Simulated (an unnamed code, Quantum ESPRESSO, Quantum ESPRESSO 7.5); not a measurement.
## stanene, 1 layer: biaxial strain by an ASE script

How do the band edges of stanene, 1 layer move against the vacuum when the sheet is stretched?

Calculated with Quantum ESPRESSO 7.5; plane-wave DFT, PBE, GBRV ultrasoft pseudopotentials (geometry by the unnamed code with PAW datasets; geometry under PBE).

## 1. The starting structure

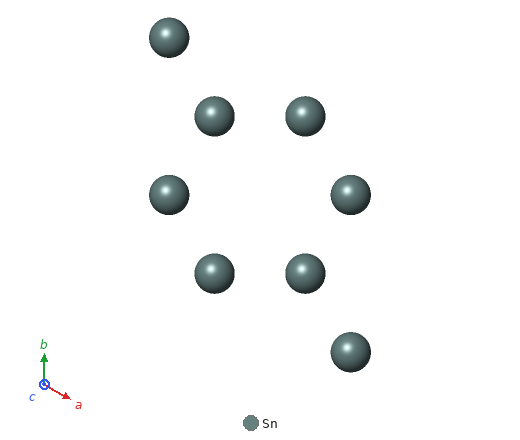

The cell as given, from above (tin teal). 2×2×1 cells are drawn.

The cell holds 2 atoms: 2 Sn. Its edges and angles: a = 4.670 Å, b = 4.670 Å, c = 15.850 Å, α = 90.0°, β = 90.0°, γ = 120.0°. It derives from Sn. Vacuum lies along c.

## 2. Geometry from the unnamed code

A relaxation in the unnamed code fixes the structure of this slab for the runs on it.

Contents of input.yaml:

```yaml
crystal:
  lattice:
    - [4.67, 0.0, 0.0]
    - [-2.335, 4.0443386357, 0.0]
    - [0.0, 0.0, 15.85]
  atoms:
    - { symbol: Sn, position: [0.6666666667, 0.3333333333, 0.4731861199] }
    - { symbol: Sn, position: [0.3333333333, 0.6666666667, 0.5268138801] }
kpoints:
  mp_grid: { grid: [6, 6, 1] }
hamiltonian:
  xc: pbe
scf:
  occupations: { method: fermi_dirac, width: 0.05 }
  convergence: { dr2_threshold: 1.0e-08 }
efield:
  axis: 3
  dipole_correction: true
  ramp_position: 0.97
  ramp_width: 0.04
relax:
  f_tol: 0.01
  cell: { fix: [c, alpha, beta] }
output:
  write_potential: true
  write_density: true
  volumetric_format: npy
```

Started as:

```console
> dft run input.yaml --threads 4 --pin off --max-ram 8192MiB --backend cpu --events-out ev --progress --plain --runs-dir out
```

Numbers of over 12 decimals in the logs are rounded to 6 here.

What it wrote:

```text
Warning: relax.cell: scf.convergence.dr2_threshold = 1e-8 eV is looser than the 2e-10 eV advised for a relaxation that steers and ends on the stress (1e-10 eV for each atom of the cell: 2). What an SCF threshold leaves in a stress goes as its square root, and in the free energy as the threshold itself, and one threshold admits the most on a small cell: [figures from the program's tests cut] Set scf.convergence.dr2_threshold to 2e-10 eV or tighter. The threshold is an SCF's pass mark: one that does not reach it within its budget of iterations ends unconverged, or closes short of it on a stop that the run arms, and scf.convergence.dr2_threshold's page says what that costs each kind of run
Engine: dft, aarch64-unknown-linux-gnu
Pseudopotentials: kind: paw
Pseudopotential: Sn, paw, valence charge 14, recommended cutoff 420 eV (normal), Sn.paw
Functional definition: PBE
  parameter kappa = 0.804
  parameter beta = 0.066725
  exchange = pbe_x(kappa = kappa, mu = beta*pi^2/3)
  correlation = pbe_c(beta = beta)
Crystal: 2 atoms, lattice volume = 299.360 Å³
Basis set: ecut = 420 eV, 5891 PW (Γ), exchange–correlation on 64×64×216 points (8 copies of the dense FFT grid, shifted against one another)
Bands: 18, of which v1, the nominal top of the filled ones, is band 14 counted from 1 (13 counted from 0)
Symmetry: 6 space group operations
k-points: 7 of 36 (time reversal used)
Non-local potential: Sn, projectors of the file, l = 0: 2, l = 1: 2, l = 2: 2, l = 3: 2
PAW form: soft (Blöchl's): semilocal exchange-correlation on the pseudo side does not see the compensation charge
PAW one-centre angular grid: Sn, 590 points (default); XC on 64 Gauss nodes
Initial density: superposition of atomic densities (neutral atoms: chi_scale 0, normalization atom), corrected by the library's trained network
Initial wavefunctions: pseudopotential atomic-orbital guess
Functional: x = pbe(κ = 0.804, μ = 0.219515), c = pbe(β = 0.066725)
SCF iter   1: F=—  HF=-12047.520492 eV  |F-HF|=—  |Δ(HF+E_count)|=         —  Δρ=7.70e-4  dr2=5.59e-3  ethr=1.77e-3  p=0.001 e·Å  D=3.62e-4 V/Å  ΔV_dip=-0.01 eV  dr2_dipole=5.12e-7  V_vac-E_F(+/−)=4.42/4.43 eV  ⟨swp⟩=7.6  Hψ=751  notcnv=0
efield: sawtooth ramp at fractional position 0.9700 (set: `efield.ramp_position`, or a place that a band, a saddle search or an elastic batch's reference lends), width 0.0400; the density the first Hamiltonian is built on has a dipole p = 0.001 e·Å; the dipole correction subtracts the counter field D = 3.62e-4 V/Å, which shifts the + side's vacuum level by -0.01 eV against the − side's; the planar-averaged density in the ramp window peaks in size at 4.7e-5 e/Å³
preconditioner: auto → LDOS  [metal: Δε(μ)=0.284 eV  Ē_g=7.022 eV  σ=0.050 eV  W_gap=0.50  n_scr=38 (ndim 8)  ℏωp=6.1 eV  f_vac=0.685  D(μ)=1.13/eV (n_scr^D=4)  β→1.0]
SCF iter   2: F=—  HF=-12047.521327 eV  |F-HF|=—  |Δ(HF+E_count)|=   8.35e-4  Δρ=6.21e-4  dr2=1.37e-3  ethr=2.00e-5  p=0.000 e·Å  D=1.78e-5 V/Å  ΔV_dip=-0.00 eV  dr2_dipole=9.21e-9  V_vac-E_F(+/−)=4.26/4.26 eV  ⟨swp⟩=2.4  Hψ=311  notcnv=0
SCF iter   3: F=—  HF=-12047.521198 eV  |F-HF|=—  |Δ(HF+E_count)|=   1.29e-4  Δρ=2.31e-4  dr2=2.49e-4  ethr=4.89e-6  p=0.000 e·Å  D=2.60e-5 V/Å  ΔV_dip=-0.00 eV  dr2_dipole=5.69e-9  V_vac-E_F(+/−)=4.27/4.27 eV  ⟨swp⟩=2.0  Hψ=246  notcnv=0
SCF iter   4: F=—  HF=-12047.521135 eV  |F-HF|=—  |Δ(HF+E_count)|=   6.29e-5  Δρ=5.39e-5  dr2=2.11e-5  ethr=8.88e-7  p=0.000 e·Å  D=1.09e-5 V/Å  ΔV_dip=-0.00 eV  dr2_dipole=9.14e-10  V_vac-E_F(+/−)=4.26/4.26 eV  ⟨swp⟩=2.0  Hψ=212  notcnv=0
SCF iter   5: F=—  HF=-12047.521138 eV  |F-HF|=—  |Δ(HF+E_count)|=   2.86e-6  Δρ=1.27e-5  dr2=8.27e-7  ethr=7.53e-8  p=0.000 e·Å  D=1.95e-6 V/Å  ΔV_dip=-0.00 eV  dr2_dipole=1.97e-11  V_vac-E_F(+/−)=4.26/4.26 eV  ⟨swp⟩=3.0  Hψ=227  notcnv=0
SCF iter   6: F=—  HF=-12047.521168 eV  |F-HF|=—  |Δ(HF+E_count)|=   2.96e-5  Δρ=4.15e-6  dr2=5.12e-8  ethr=2.95e-9  p=-0.000 e·Å  D=-1.78e-8 V/Å  ΔV_dip=0.00 eV  dr2_dipole=8.77e-13  V_vac-E_F(+/−)=4.26/4.26 eV  ⟨swp⟩=2.0  Hψ=226  notcnv=0
SCF iter   7: F=-12047.521168 eV  HF=-12047.521168 eV  |F-HF|=6.05e-9  |Δ(HF+E_count)|=   1.25e-9  Δρ=6.09e-7  dr2=1.58e-9  ethr=3.57e-11  p=0.000 e·Å  D=1.17e-7 V/Å  ΔV_dip=-0.00 eV  dr2_dipole=2.98e-13  V_vac-E_F(+/−)=4.26/4.26 eV  ⟨swp⟩=9.7  Hψ=849  notcnv=0
SCF 1 converged in 7 iterations: F = -12047.521168 eV  dr2 = 1.58e-9
  greatest PAW one-centre occupation: 0.991 electrons in one spin orbital (limit 2), on the Sn atom at site 1 (counted from 0), in its partial waves of l = 2
relax step   1: F+E_penalty+E_count = -12047.52116772 eV  Δ(F+E_penalty+E_count) = +0.000e0 eV  max|allowed force component| = 1.916e-2 eV/Å  Δτ_max = 0.0000 Å  P = +0.035 GPa  Ω = 299.360 Å³  fix = [c, alpha, beta]  reactions: c +0.009 GPa  (7 SCF iters, accepted)
Crystal: 2 atoms, lattice volume = 299.898 Å³
Initial density: handed on by an earlier stage of this run
Initial wavefunctions: those handed on with the density
iter 1 solved again at ethr=1.02e-7 eV; its pass at ethr=3.10e-3 eV (dr2=2.85e-5 eV) is discarded
SCF iter   1: F=—  HF=-12047.521229 eV  |F-HF|=—  |Δ(HF+E_count)|=         —  Δρ=1.04e-4  dr2=2.21e-5  ethr=1.02e-7  p=0.000 e·Å  D=1.17e-7 V/Å  ΔV_dip=-0.00 eV  dr2_dipole=1.18e-13  V_vac-E_F(+/−)=4.26/4.26 eV  ⟨swp⟩=3.0  Hψ=881  notcnv=0
efield: sawtooth ramp at fractional position 0.9700 (set: `efield.ramp_position`, or a place that a band, a saddle search or an elastic batch's reference lends), width 0.0400; the density the first Hamiltonian is built on has a dipole p = 0.000 e·Å; the dipole correction subtracts the counter field D = 1.17e-7 V/Å, which shifts the + side's vacuum level by -0.00 eV against the − side's; the planar-averaged density in the ramp window peaks in size at 2.5e-7 e/Å³
preconditioner: auto → LDOS  [metal: Δε(μ)=0.270 eV  Ē_g=6.966 eV  σ=0.050 eV  W_gap=0.50  n_scr=38 (ndim 8)  ℏωp=6.1 eV  f_vac=0.686  D(μ)=1.14/eV (n_scr^D=4)  β→1.0]
SCF iter   2: F=—  HF=-12047.521227 eV  |F-HF|=—  |Δ(HF+E_count)|=   2.10e-6  Δρ=3.21e-5  dr2=3.43e-6  ethr=7.90e-8  p=0.000 e·Å  D=1.71e-7 V/Å  ΔV_dip=-0.00 eV  dr2_dipole=1.87e-13  V_vac-E_F(+/−)=4.26/4.26 eV  ⟨swp⟩=2.0  Hψ=222  notcnv=0
SCF iter   3: F=—  HF=-12047.521248 eV  |F-HF|=—  |Δ(HF+E_count)|=   2.10e-5  Δρ=2.07e-5  dr2=1.26e-6  ethr=1.23e-8  p=0.000 e·Å  D=7.48e-8 V/Å  ΔV_dip=-0.00 eV  dr2_dipole=3.25e-13  V_vac-E_F(+/−)=4.26/4.26 eV  ⟨swp⟩=2.0  Hψ=225  notcnv=0
[...]
iter 1 solved again at ethr=3.90e-8 eV; its pass at ethr=3.10e-3 eV (dr2=1.09e-5 eV) is discarded
SCF iter   1: F=—  HF=-12047.521289 eV  |F-HF|=—  |Δ(HF+E_count)|=         —  Δρ=5.45e-5  dr2=1.08e-5  ethr=3.90e-8  p=0.000 e·Å  D=8.65e-8 V/Å  ΔV_dip=-0.00 eV  dr2_dipole=5.18e-15  V_vac-E_F(+/−)=4.25/4.25 eV  ⟨swp⟩=2.6  Hψ=842  notcnv=0
efield: sawtooth ramp at fractional position 0.9700 (set: `efield.ramp_position`, or a place that a band, a saddle search or an elastic batch's reference lends), width 0.0400; the density the first Hamiltonian is built on has a dipole p = 0.000 e·Å; the dipole correction subtracts the counter field D = 8.65e-8 V/Å, which shifts the + side's vacuum level by -0.00 eV against the − side's; the planar-averaged density in the ramp window peaks in size at 2.3e-7 e/Å³
preconditioner: auto → LDOS  [metal: Δε(μ)=0.249 eV  Ē_g=6.969 eV  σ=0.050 eV  W_gap=0.50  n_scr=38 (ndim 8)  ℏωp=6.1 eV  f_vac=0.686  D(μ)=1.14/eV (n_scr^D=4)  β→1.0]
SCF iter   2: F=—  HF=-12047.521284 eV  |F-HF|=—  |Δ(HF+E_count)|=   4.68e-6  Δρ=1.18e-5  dr2=4.27e-7  ethr=3.87e-8  p=0.000 e·Å  D=2.06e-8 V/Å  ΔV_dip=-0.00 eV  dr2_dipole=5.65e-13  V_vac-E_F(+/−)=4.26/4.26 eV  ⟨swp⟩=2.0  Hψ=155  notcnv=0
SCF iter   3: F=—  HF=-12047.521306 eV  |F-HF|=—  |Δ(HF+E_count)|=   2.17e-5  Δρ=4.32e-6  dr2=9.06e-8  ethr=1.53e-9  p=0.000 e·Å  D=1.48e-7 V/Å  ΔV_dip=-0.00 eV  dr2_dipole=3.47e-13  V_vac-E_F(+/−)=4.26/4.26 eV  ⟨swp⟩=2.0  Hψ=226  notcnv=0
SCF iter   4: F=—  HF=-12047.521306 eV  |F-HF|=—  |Δ(HF+E_count)|=   4.55e-8  Δρ=2.55e-6  dr2=1.65e-8  ethr=3.24e-10  p=0.000 e·Å  D=5.08e-8 V/Å  ΔV_dip=-0.00 eV  dr2_dipole=6.72e-14  V_vac-E_F(+/−)=4.26/4.26 eV  ⟨swp⟩=2.0  Hψ=226  notcnv=0
SCF iter   5: F=-12047.521306 eV  HF=-12047.521306 eV  |F-HF|=1.26e-9  |Δ(HF+E_count)|=   2.22e-9  Δρ=3.24e-7  dr2=4.03e-10  ethr=3.57e-11  p=0.000 e·Å  D=7.15e-8 V/Å  ΔV_dip=-0.00 eV  dr2_dipole=2.17e-14  V_vac-E_F(+/−)=4.26/4.26 eV  ⟨swp⟩=8.4  Hψ=773  notcnv=0
SCF 3 converged in 5 iterations: F = -12047.521306 eV  dr2 = 4.03e-10
relax step   3: F+E_penalty+E_count = -12047.52130576 eV  Δ(F+E_penalty+E_count) = -5.771e-5 eV  max|allowed force component| = 1.745e-3 eV/Å  Δτ_max = 0.0031 Å  P = +0.004 GPa  Ω = 300.100 Å³  energy of the carried Pulay correction = -2.552e-5 eV  fix = [c, alpha, beta]  reactions: c -0.000 GPa  (5 SCF iters, accepted)
Initial wavefunctions: pseudopotential atomic-orbital guess (no wavefunctions were taken with the density)
iter 1 solved again at ethr=3.61e-7 eV; its pass at ethr=3.10e-3 eV (dr2=1.01e-4 eV) is discarded
SCF iter   1: F=—  HF=-12047.521308 eV  |F-HF|=—  |Δ(HF+E_count)|=         —  Δρ=1.30e-6  dr2=1.90e-9  ethr=3.61e-7  p=0.000 e·Å  D=7.15e-8 V/Å  ΔV_dip=-0.00 eV  dr2_dipole=1.80e-13  V_vac-E_F(+/−)=4.26/4.26 eV  ⟨swp⟩=3.6  Hψ=1140  notcnv=0
efield: sawtooth ramp at fractional position 0.9700 (set: `efield.ramp_position`, or a place that a band, a saddle search or an elastic batch's reference lends), width 0.0400; the density the first Hamiltonian is built on has a dipole p = 0.000 e·Å; the dipole correction subtracts the counter field D = 7.15e-8 V/Å, which shifts the + side's vacuum level by -0.00 eV against the − side's; the planar-averaged density in the ramp window peaks in size at 2.3e-7 e/Å³
eigensolver tolerance schedule: the retry pair's looser diagonalisation over-reported the residual by 53148.94 of it (diagonalisation noise at an unbounded share of the residual, at the tolerance the schedule requests for it); recorded, not acted on — ethr = c·dr2/N_el stays at c = 1.0e-1
preconditioner: auto → LDOS  [metal: Δε(μ)=0.247 eV  Ē_g=6.970 eV  σ=0.050 eV  W_gap=0.50  n_scr=38 (ndim 8)  ℏωp=6.1 eV  f_vac=0.686  D(μ)=1.14/eV (n_scr^D=4)  β→1.0]
SCF iter   2: F=—  HF=-12047.521334 eV  |F-HF|=—  |Δ(HF+E_count)|=   2.62e-5  Δρ=6.43e-7  dr2=1.18e-9  ethr=6.78e-12  p=0.000 e·Å  D=8.49e-8 V/Å  ΔV_dip=-0.00 eV  dr2_dipole=4.33e-13  V_vac-E_F(+/−)=4.26/4.26 eV  ⟨swp⟩=14.3  Hψ=1165  notcnv=0
SCF iter   3: F=-12047.521334 eV  HF=-12047.521334 eV  |F-HF|=2.95e-10  |Δ(HF+E_count)|=  9.46e-11  Δρ=2.31e-7  dr2=1.59e-10  ethr=4.20e-12  p=0.000 e·Å  D=1.10e-7 V/Å  ΔV_dip=-0.00 eV  dr2_dipole=1.81e-15  V_vac-E_F(+/−)=4.26/4.26 eV  ⟨swp⟩=5.1  Hψ=710  notcnv=0
SCF 4 converged in 3 iterations: F = -12047.521334 eV  dr2 = 1.59e-10
  greatest PAW one-centre occupation: 0.991 electrons in one spin orbital (limit 2), on the Sn atom at site 0 (counted from 0), in its partial waves of l = 2
relax step   4: F+E_penalty+E_count = -12047.52133396 eV  Δ(F+E_penalty+E_count) = -2.820e-5 eV  max|allowed force component| = 1.766e-3 eV/Å  Δτ_max = 0.0000 Å  P = +0.004 GPa  Ω = 300.100 Å³  fix = [c, alpha, beta]  reactions: c -0.001 GPa  stress off target by 5.90e-3 GPa on what of the cell is left free  SCF on the basis re-selected at this cell (its energy is not comparable with the rows above)  (3 SCF iters)
basis re-selected at this cell: Δ(F+E_penalty+E_count) = -2.820e-5 eV, ΔP = -0.000 GPa vs the last step (what re-selecting the basis moved, of the pressure what is left beyond the Pulay correction that the steps carried, after the strain that the cell walked since its last selection, with what the two solves' SCF thresholds leave and, on support functions, any second-order correction that the steps lacked; it is no m [...]
SCF converged after 3 iterations
Free energy (F): -12047.521334 eV
Harris-Foulkes:  -12047.521334 eV  (|F-HF|=2.95e-10)
Internal energy: -12047.513232 eV  (E = F + TS)
E sigma→0 (E₀):  -12047.517283 eV
Entropy (-TS):   -0.008102 eV (-4.051 meV/atom)
Fermi energy:    -1.560859 eV
Dipole field:    D = 0.000000 V/Å  (p = 0.000000 e·Å, saw-weighted, corrected)
Work function:   Φ+ = 4.2576 eV   Φ− = 4.2576 eV
Levels:          The Fermi level and band energies are counted from a zero that moves with the ramp; work functions are not
--- Per-component energies (eV) ---
  E_band       = -499.279739
  E_kinetic    = 371.645552
  E_local      = -9322.091448  (includes V_loc(G=0)·N_el)
  E_nonlocal   = -64.667062
  E_hartree    = 4708.057009
  E_xc         = -763.080354
  E_vxc        = -189.244745  (∫ρ·V_xc dr)
  E_paw        = -8272.841031  (= ΣΔE_a)
  E_vpaw       = -711.036728  (= ΣTr[D̂ρ^β])
  E_aug_tail   = -0.000001  (compensation charges beyond the density's cutoff)
  E_efield     = 0.000000  (sawtooth field / dipole correction)
  E_vefield    = -0.000001  (∫n·V_field dr)
  E_ewald      = 1295.464102
  E_smearing   = -0.008102  (= −TS)
  E_closure    = -0.000000  (closes the sum)
  Σ components = -12047.521334   (vs F -12047.521334, Δ=0.00e0)
--- Forces (eV/Å), atoms counted from 1 ---
  atom   1  Sn    -0.00000000    -0.00000000     0.00176603
  atom   2  Sn     0.00000000     0.00000000    -0.00176612
  max |Σ_I F_I| component: 9.31e-8 eV/Å
--- Stress (GPa, compression-positive) ---
        0.005904      -0.000000       0.000000
       -0.000000       0.005904      -0.000000
        0.000000      -0.000000      -0.000815
  P = ⅓ Tr σ = 0.0037 GPa (0.037 kbar)
--- Band table (eV; the first three rows and the last of 7) ---
  k-point 0: bands = [... 10 lower, -10.7893, -4.7099, -1.7969, -1.7969, -1.3141, 0.4774, 1.6860, 1.6860]
  k-point 1: bands = [... 10 lower, -10.5547, -5.1884, -2.9991, -2.2082, -0.0193, 0.4544, 1.7461, 2.4433]
  k-point 2: bands = [... 10 lower, -9.8882, -6.6783, -2.9077, -2.7889, -0.4749, 0.2308, 2.4900, 3.5265]
  k-point 6: bands = [... 10 lower, -8.4438, -8.4438, -4.2763, -1.5614, -1.5614, 2.2038, 3.2953, 3.2953]
--- Relaxed structure (3 steps of the walk, 3 accepted, 1 SCFs on fresh bases) ---
  F+E_penalty+E_count = -12047.52133396 eV   max|allowed force component| = 1.766e-3 eV/Å   (the final SCF, on the basis selected at the relaxed cell)
  cell:  # Å, volume = 300.1001 Å³
    - [4.675770, 0, 0]
    - [-2.337885, 4.049335, 0]
    - [0, 0, 15.85]
  atoms:
    - { symbol: Sn, position: [0.666667, 0.333333, 0.473040] }
    - { symbol: Sn, position: [0.333333, 0.666667, 0.526960] }
```

The job ended after 3 s (4 threads of Arm Neoverse V2, shared host; peak memory 0.5 GiB; 11 s of CPU time).

The steps of the relaxation:

| step | energy less that of the first step (eV) | largest force component (eV/Å) | pressure (GPa) | volume (Å³) |
| --- | --- | --- | --- | --- |
| 1 | 0.0000 | 0.0192 | 0.03 | 299.36 |
| 2 | -0.0001 | 0.0172 | 0.00 | 299.90 |
| 3 | -0.0001 | 0.0017 | 0.00 | 300.10 |
| 4* | -0.0002 | 0.0018 | 0.00 | 300.10 |

Relaxation steps marked * repeat the geometry before them on a plane-wave basis chosen anew for their cell, so energy and pressure can jump there.

Forces are held to the 6 operations that the run works with; a distortion that breaks them can't arise in this run.

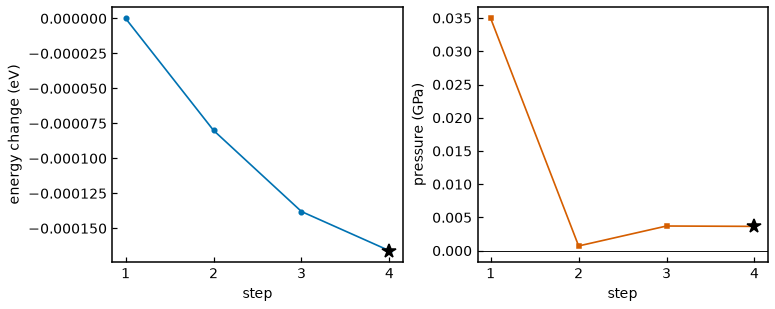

Energy and pressure along the relaxation. Stars mark steps on a basis chosen anew.

| cell as run | before | after | change |
| --- | --- | --- | --- |
| a (Å) | 4.670 | 4.676 | +0.1 % |
| b (Å) | 4.670 | 4.676 | +0.1 % |

Final coordinates:

```xyz
2
Lattice="4.6758 0.0000 0.0000 -2.3379 4.0493 0.0000 0.0000 0.0000 15.8500" Properties=species:S:1:pos:R:3
Sn    2.3379    1.3498    7.4977
Sn    0.0000    2.6996    8.3523
```

Numbers from this step:

```
free energy                     : -12047.5213 eV
energy at zero smearing         : -12047.5173 eV
smearing term TS                : 0.008102 eV
Fermi energy                    : -1.561 eV
gap by band count               : 1.34e-7 eV
symmetry operations             : 6
work function of the upper face : 4.258 eV
work function of the lower face : 4.258 eV
dipole along the normal         : 2.61e-7 e·Å
```

(Continued in part 2 of 2.)

[Logs are printed without paths, hosts, clocks, repeated set-up lines and the standing remarks that a program may print on its own settings, such as how far it seeks lower states.]

[Hosts, paths, dates, database ids (printed as entryN), source tags and the programs' standing remarks are cut or masked in the printed files.]

[Maps of the electrostatic potential energy from the unnamed code leave out the sawtooth potential of an applied field or a dipole correction, so their vacuum need not be flat; planar profiles and work functions include it.]
